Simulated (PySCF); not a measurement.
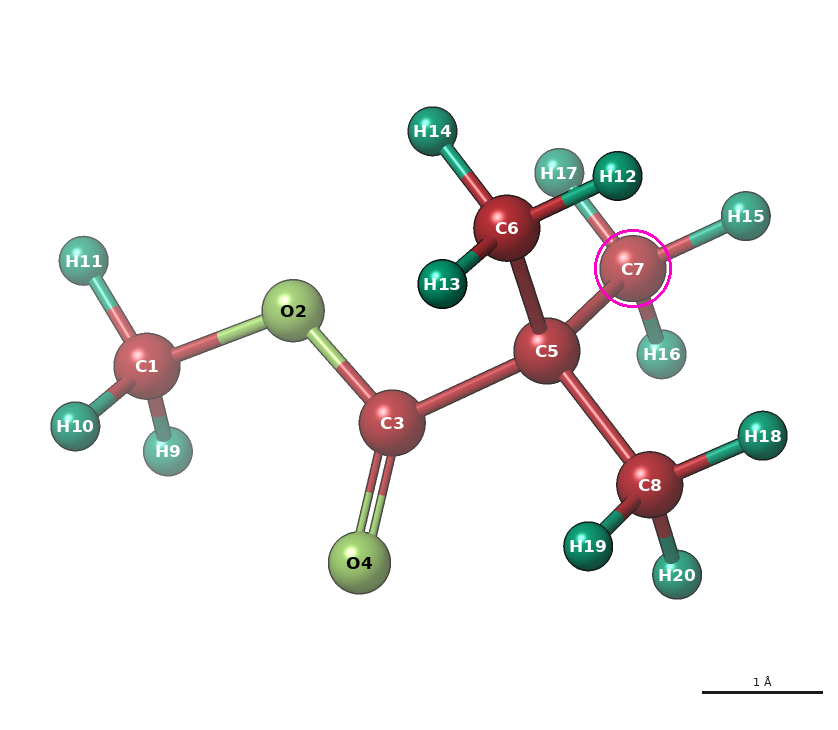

Orthographic view. Distant atoms are faded towards the background colour. The computed structure is the end point of a PBE0-D3(BJ)/def2-SVP optimisation. No frequency run is at hand to confirm it as a minimum.

Name the neighbours of the circled atom.

Answer. The circled atom is C7; it is bonded to C5, H15, H16, H17.

Which two atoms are farthest apart in space?

Answer. H11 and H18, 6.54 Å.

Of C5 and C6, which is nearer the viewer?

Answer. C6; the bond to C5 points away from the viewer, so it looks shorter than its 1.53 Å.

What is the shortest path along bonds from the circled atom to H13?

Answer. C7–C5–C6–H13, 3 bonds; through space the two are 3.48 Å apart.

Time and hardware: the PBE0-D3(BJ)/def2-SVP geometry optimisation behind this (20 atoms in its input) took 82 s of wall time on one thread (processor not recorded).
